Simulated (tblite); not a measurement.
# Run report: AlHOF, property calculation

The run: property calculation of AlHOF, multiplicity 2, SMILES [O][AlH][F]. Method and program: GFN1-xTB, R-SCC, GBSA solvent chcl3 (tblite 0.8.0).

The geometry comes from this level: PBE0-D4/def2-TZVP.

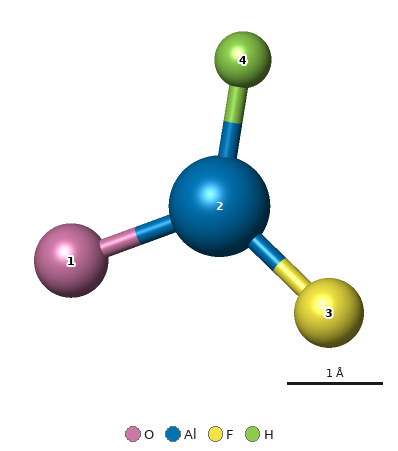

The structure as given in the input (ball-and-stick view, seen at a tilt; atoms are numbered from 1 in the order of the input). Sticks mark near contacts. Bond lengths as drawn: Al–F 1.64 Å, Al–H 1.56 Å and Al–O 1.73 Å.

Input file (script.py):
```python
"""GFN1-xTB single point with population analysis"""
import json
import numpy as np
from tblite.interface import Calculator
from rdkit import Chem

mol = Chem.MolFromMolFile("molecule.sdf", removeHs=False, sanitize=False)
symbols = [a.GetSymbol() for a in mol.GetAtoms()]
numbers = np.array([a.GetAtomicNum() for a in mol.GetAtoms()])
positions = mol.GetConformer().GetPositions() / 0.52917721

calculator = Calculator("GFN1-xTB", numbers, positions, charge=0, uhf=1)
calculator.set("verbosity", 0)
calculator.add("gbsa-solvation", "chcl3")
calculator.add("bond-orders")
calculator.add("molecular-multipoles")
res = calculator.singlepoint()

thr = 0.3
print(f"total energy: {res.get('energy'):.8f} Eh")
eps = np.atleast_2d(res.get("orbital-energies")) * 27.211386
occ = np.atleast_2d(res.get("orbital-occupations"))
filled = occ.sum(axis=0) if eps.shape[0] == 1 else occ[0]
homo = np.nonzero(filled > 0.5)[0].max()
print(f"HOMO {eps[0, homo]:.4f} eV")
if homo + 1 < eps.shape[1]:
    print(f"LUMO {eps[0, homo + 1]:.4f} eV, gap {eps[0, homo + 1] - eps[0, homo]:.4f} eV")
mu = res.get("dipole") * 2.541746
print(f"Dipole moment: {np.linalg.norm(mu):.4f} D, components " + " ".join(f"{c:.4f}" for c in mu))
q = res.get("charges")
print("atom     charge    atomic energy/Eh")
for i, (s, e) in enumerate(zip(symbols, res.get("energies"))):
    print(f"{s:<2}{i + 1:<3} {q[i]:9.4f} {e:14.6f}")
bo = res.get("bond-orders")
bo = bo[..., 0] if bo.ndim == 3 else bo
print("Bond orders above {}:".format(thr))
for i in range(len(symbols)):
    for k in range(i):
        if bo[i, k] > thr:
            print(f"  {symbols[k]}{k + 1}-{symbols[i]}{i + 1}  {bo[i, k]:.3f}")
print("traceless quadrupole (xx xy yy xz yz zz, e bohr^2):", np.round(res.get("quadrupole"), 4))
out = {k: np.asarray(res.get(k)).tolist() for k in ("energy", "gradient", "charges", "dipole", "orbital-energies", "orbital-occupations", "bond-orders", "energies", "quadrupole")}
out.update(symbols=symbols, positions=(positions * 0.529177210903).tolist())
json.dump(out, open("results.json", "w"))
```

File molecule.sdf:
```

     RDKit          3D

  4  3  0  0  0  0  0  0  0  0999 V2000
   -0.1283   -1.0616    1.2994 O   0  0  0  0  0  1  0  0  0  0  0  0
    0.0382    0.0261   -0.0370 Al  0  0  0  0  0  3  0  0  0  0  0  0
   -1.1265   -0.0103   -1.1922 F   0  0  0  0  0  0  0  0  0  0  0  0
    1.2721    0.9856   -0.0904 H   0  0  0  0  0  0  0  0  0  0  0  0
  2  1  1  0
  3  2  1  0
  4  2  1  0
M  RAD  1   1   2
M  END
$$$$
```

Run as:
```bash
python script.py
```

What the program printed:
```
total energy: -11.66757139 Eh
HOMO -13.5536 eV
LUMO -7.7971 eV, gap 5.7565 eV
Dipole moment: 6.1667 D, components 3.3184 4.4330 -2.7139
atom     charge    atomic energy/Eh
O 1     -0.5016      -4.701531
Al2      0.6533      -1.363432
F 3     -0.3070      -5.192295
H 4      0.1553      -0.410313
Bond orders above 0.3:
traceless quadrupole (xx xy yy xz yz zz, e bohr^2): [ 3.3349  1.82    2.0659 -5.6924  9.4246 -5.4008]
```

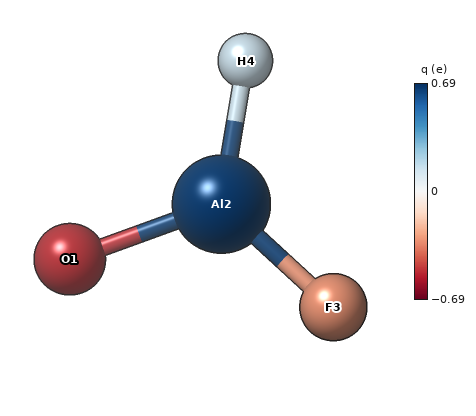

Mulliken charges, as the colour of each atom (ball-and-stick view, seen on its broad side; atoms are numbered from 1 in the order of the input). By element: O −0.50, Al +0.65, F −0.31 and H +0.16 e.

Summary:

| quantity | value |
| --- | --- |
| outcome | converged |
| total energy | −11.667571 hartree |
| basis functions | 19 |
| largest force | 2.468 eV/Å |
| dipole moment | 6.17 D |
| hardware | 1 thread of Arm Neoverse V2, 24 GiB of memory available, shared host |
| peak memory | 0.11 GiB |

The tblite run behind this (4 atoms in its input) took 0.2 s (wall time) on one thread of Arm Neoverse V2. The machine was shared with other jobs.
